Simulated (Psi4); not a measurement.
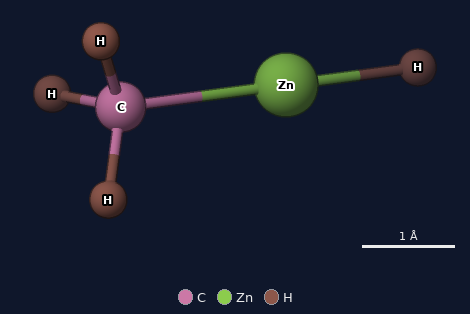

Figure 1. The structure as given in the input (ball-and-stick view, seen at a tilt). Sticks mark near contacts.

**Run report: CH$_{4}$Zn, single-point calculation**

CH$_{4}$Zn, SMILES [CH3][ZnH], computed with PBE/def2-TZVPP, RKS, dispersion D4 (Psi4 1.11).

The geometry was optimised with PBE0/def2-TZVP.

## Input (ch4zn.inp)
```
memory 3300 mb

molecule molecule1 {
  0 1
  C     -0.20278651    -0.77380505    -0.88550676
  Zn     0.73361058     1.31105419     1.98356992
  H      1.26316853    -2.16898985    -1.30015047
  H     -1.96161131    -1.79382252    -0.52001483
  H     -0.47876211     0.37626337    -2.57924939
  H      1.47823826     2.97115969     4.26541422
  units bohr
  symmetry c1
}

set scf_type df
set dft_radial_points 99
set dft_spherical_points 590

E, wfn = energy('pbe-d4/def2-TZVPP', return_wfn=True)
```

Launch command:
```bash
psi4 ch4zn.inp ch4zn.out -n 2
```

## Log
```
Psi4 1.11 release

   => Loading Basis Set <=

    Name: DEF2-TZVPP
    Role: ORBITAL
    Keyword: BASIS

   => PBE-D4(BJ,EEQ)ATM: Empirical Dispersion <=

        a1 =       0.385750
        a2 =       4.806885
       alp =      16.000000
        s6 =       1.000000
        s8 =       0.959481
        s9 =       1.000000
        ga =       3.000000
        gc =       2.000000
        wf =       6.000000

         ---------------------------------------------------------
                                   SCF
                              RKS Reference
                        2 Threads,   3147 MiB Core
         ---------------------------------------------------------

  ==> Geometry <==

    Molecular point group: c1
    Full point group: C1

    Geometry (in Bohr), charge = 0, multiplicity = 1:

       Center              X                  Y                   Z               Mass
    ------------   -----------------  -----------------  -----------------  -----------------
         C           -0.762676433031    -1.698120901277    -2.336809302235    12.000000000000
         ZN           0.173720656969     0.386738338723     0.532267377765    63.929142010000
         H            0.703278606969    -3.093305701277    -2.751453012235     1.007825032230
         H           -2.521501233031    -2.718138371277    -1.971317372235     1.007825032230
         H           -1.038652033031    -0.548052481277    -4.030551932235     1.007825032230
         H            0.918348336969     2.046843838723     2.814111677765     1.007825032230

  Running in c1 symmetry.

  Rotational constants: A =      5.35782  B =      0.30488  C =      0.30488 [cm^-1]
  Rotational constants: A = 160623.33210  B =   9140.05308  C =   9140.04785 [MHz]
  Nuclear repulsion =   88.967053174534684

  Charge       = 0
  Multiplicity = 1
  Electrons    = 40
  Nalpha       = 20
  Nbeta        = 20

  ==> Algorithm <==

  SCF Algorithm Type is DF.
  DIIS enabled.
  MOM disabled.
  Fractional occupation disabled.
  Guess Type is SAD.
  Energy threshold   = 1.00e-06
  Density threshold  = 1.00e-06
  Integral threshold = 1.00e-12

  ==> Primary Basis <==

  Basis Set: DEF2-TZVPP
    Blend: DEF2-TZVPP
    Number of shells: 53
    Number of basis functions: 151
    Number of Cartesian functions: 176
    Spherical Harmonics?: true
    Max angular momentum: 4

  ==> DFT Potential <==

   => LibXC <=

    Version 7.1.2

   => Composite Functional: PBE-D4BJEEQATM <=

    PBE GGA Exchange-Correlation Functional

    Deriv               =              1
    GGA                 =           TRUE
    Meta                =          FALSE

    Exchange Hybrid     =          FALSE
    MP2 Hybrid          =          FALSE

   => Exchange Functionals <=

    1.0000     XC_GGA_X_PBE

   => Correlation Functionals <=

    1.0000     XC_GGA_C_PBE

   => LibXC Density Thresholds  <==

    XC_GGA_C_PBE:  1.00E-12
    XC_GGA_X_PBE:  1.00E-15

   => Molecular Quadrature <=

    Radial Scheme          =       TREUTLER
    Pruning Scheme         =           NONE
    Nuclear Scheme         =       TREUTLER

    Blocking Scheme        =         OCTREE
    BS radius alpha        =              1
    Pruning alpha          =              1
    Radial Points          =             99
    Spherical Points       =            590
    Total Points           =         335162
    Total Blocks           =           2449
    Max Points             =            256
    Max Functions          =            150
    Weights Tolerance      =       1.00E-15

   => Loading Basis Set <=

    Name: (DEF2-TZVPP AUX)
    Role: JKFIT
    Keyword: DF_BASIS_SCF

  ==> Integral Setup <==

  DFHelper Memory: AOs need 0.077 GiB; user supplied 1.272 GiB.
  SCF_SUBTYPE=INCORE selected. In-core MEM_DF algorithm will be used.
  Using in-core AOs.

  ==> MemDFJK: Density-Fitted J/K Matrices <==

    J tasked:                   Yes
    K tasked:                    No
    wK tasked:                   No
    Memory [MiB]:              1302
    Algorithm:                 Core
    Schwarz Cutoff:           1E-12
    Mask sparsity (%):       1.8947
    Fitting Condition:        1E-10

   => Auxiliary Basis Set <=

  Basis Set: (DEF2-TZVPP AUX)
    Blend: DEF2-UNIVERSAL-JKFIT
    Number of shells: 107
    Number of basis functions: 411
    Number of Cartesian functions: 546
    Spherical Harmonics?: true
    Max angular momentum: 6

  Cached 100.0% of DFT collocation blocks in 1.033 [GiB].

  Minimum eigenvalue in the overlap matrix is 5.2918571234E-04.
  Reciprocal condition number of the overlap matrix is 7.2499467039E-05.
    Using symmetric orthogonalization.

  ==> Pre-Iterations <==

  SCF Guess: Superposition of Atomic Densities via on-the-fly atomic UHF (no occupation information).

   -------------------------
    Irrep   Nso     Nmo
   -------------------------
     A        151     151
   -------------------------
    Total     151     151
   -------------------------

  ==> Iterations <==

                           Total Energy        Delta E     RMS |[F,P]|

   @DF-RKS iter SAD: -1816.68031054203493   -1.81668e+03   0.00000e+00
   @DF-RKS iter   1: -1816.51838389965246    1.61927e-01   2.88234e-02 ADIIS/DIIS
   @DF-RKS iter   2: -1768.01304107279520    4.85053e+01   6.55011e-02 ADIIS/DIIS
   @DF-RKS iter   3: -1818.83020839170513   -5.08172e+01   1.03729e-02 ADIIS/DIIS
   @DF-RKS iter   4: -1819.04421657046782   -2.14008e-01   7.78021e-03 ADIIS/DIIS
   @DF-RKS iter   5: -1819.55699487481638   -5.12778e-01   1.22118e-03 ADIIS/DIIS
   @DF-RKS iter   6: -1819.57051755537645   -1.35227e-02   6.76265e-04 ADIIS/DIIS
   @DF-RKS iter   7: -1819.57571813291611   -5.20058e-03   7.89979e-05 DIIS
   @DF-RKS iter   8: -1819.57575487426766   -3.67414e-05   1.70866e-05 DIIS
   @DF-RKS iter   9: -1819.57575607147533   -1.19721e-06   3.59492e-06 DIIS
   @DF-RKS iter  10: -1819.57575614927941   -7.78041e-08   6.07531e-07 DIIS
  Energy and wave function converged.

  ==> Post-Iterations <==

   Electrons on quadrature grid:
      Ntotal   =   40.0000001674 ; deviation = 1.674e-07

    Orbital Energies [Eh]
    ---------------------

    Doubly Occupied:

       1A   -345.706310     2A    -41.664263     3A    -36.731630
       4A    -36.731630     5A    -36.729617     6A     -9.858900
       7A     -4.624184     8A     -3.058427     9A     -3.058426
      10A     -3.052236    11A     -0.606860    12A     -0.432629
      13A     -0.418029    14A     -0.418025    15A     -0.417350
      16A     -0.417348    17A     -0.338090    18A     -0.338088
      19A     -0.294601    20A     -0.234267

    Virtual:

      21A     -0.035870    22A     -0.035864    23A     -0.010849
      24A      0.067455    25A      0.078419    26A      0.092139
      27A      0.092143    28A      0.163038    29A      0.181434
      30A      0.181464    31A      0.204152    32A      0.204156
      33A      0.231614    34A      0.236493    35A      0.236541
      36A      0.285611    37A      0.294779    38A      0.294870
      39A      0.383627    40A      0.428864    41A      0.428864
      42A      0.461755    43A      0.572916    44A      0.620866
      45A      0.624294    46A      0.624379    47A      0.844517
      48A      0.877143    49A      0.878105    50A      0.878137
      51A      0.922910    52A      0.922967    53A      0.950363
      54A      0.950381    55A      1.074125    56A      1.080924
      57A      1.080963    58A      1.119004    59A      1.172569
      60A      1.172633    61A      1.370655    62A      1.399583
      63A      1.399589    64A      1.423403    65A      1.423482
      66A      1.472693    67A      1.523228    68A      1.773799
      69A      1.773955    70A      1.961152    71A      2.224923
      72A      2.224985    73A      2.232556    74A      2.472270
      75A      2.472296    76A      2.548818    77A      2.623426
      78A      2.699862    79A      2.699876    80A      2.740152
      81A      2.805584    82A      2.827379    83A      2.827382
      84A      2.979541    85A      2.979575    86A      3.135604
      87A      3.135616    88A      3.172259    89A      3.172261
      90A      3.252607    91A      3.286981    92A      3.319035
      93A      3.319043    94A      3.415501    95A      3.415509
      96A      3.544072    97A      3.654431    98A      3.678668
      99A      3.678723   100A      3.756804   101A      3.756844
     102A      3.765576   103A      3.765701   104A      3.787259
     105A      3.824663   106A      3.824770   107A      3.910689
     108A      3.910750   109A      4.029141   110A      4.031102
     111A      4.031144   112A      4.032088   113A      4.109589
     114A      4.153845   115A      4.153917   116A      4.263389
     117A      4.450421   118A      4.474407   119A      4.474452
     120A      4.662122   121A      4.662144   122A      4.812781
     123A      4.812793   124A      4.925203   125A      4.972659
     126A      5.014265   127A      5.014267   128A      5.040879
     129A      5.071044   130A      5.248455   131A      5.248473
     132A      5.402748   133A      5.475172   134A      5.475263
     135A     14.024979   136A     14.024979   137A     14.029095
     138A     14.029118   139A     14.032819   140A     14.032821
     141A     14.042024   142A     14.042024   143A     14.084132
     144A     14.764168   145A     14.764325   146A     14.783619
     147A     14.783634   148A     14.844342   149A     14.844358
     150A     14.993129   151A     23.048223

    Final Occupation by Irrep:
              A
    DOCC [    20 ]
    NA   [    20 ]
    NB   [    20 ]

  @DF-RKS Final Energy: -1819.57575614927941

   => Energetics <=

    Nuclear Repulsion Energy =             88.9670531745346835
    One-Electron Energy =               -2712.3687032555080805
    Two-Electron Energy =                 881.4811507509151625
    DFT Exchange-Correlation Energy =     -77.6528091007174339
    Empirical Dispersion Energy =          -0.0024477185038815
    VV10 Nonlocal Energy =                  0.0000000000000000
    Total Energy =                      -1819.5757561492794139

Computation Completed

Properties will be evaluated at   0.000000,   0.000000,   0.000000 [a0]

Properties computed using the SCF density matrix

 Multipole Moments:

 ------------------------------------------------------------------------------------
     Multipole            Electronic (a.u.)      Nuclear  (a.u.)        Total (a.u.)
 ------------------------------------------------------------------------------------

 L = 1.  Multiply by 2.5417464519 to convert [e a0] to [Debye]
 Dipole X            :          1.2472426           -1.3029652           -0.0557226
 Dipole Y            :          2.7748838           -2.8992280           -0.1243441
 Dipole Z            :          3.8212416           -3.9920451           -0.1708035
 Magnitude           :                                                    0.2184956

 ------------------------------------------------------------------------------------

	total time  =         12 seconds =       0.20 minutes

    Psi4 run time: 0:00:12.16
```

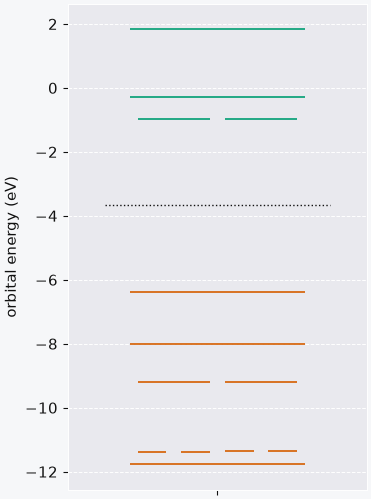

Figure 2. Orbital energies near the frontier; the dotted line parts filled from empty levels, and levels within 0.02 eV of each other stand side by side. Highest filled −6.37 eV, lowest empty −0.98 eV, 5.39 eV apart.

## Summary

```csv
quantity,value
outcome,converged
total energy,−1819.575756 hartree
dispersion energy,−0.002448 hartree
basis functions,151
HOMO,−6.37 eV
LUMO,−0.98 eV
dipole moment,0.56 D
hardware,"2 threads of AMD EPYC (Zen 3), 192 GiB of memory available, shared host"
wall time,14 s (CPU time 40 s)
peak memory,1.4 GiB
```
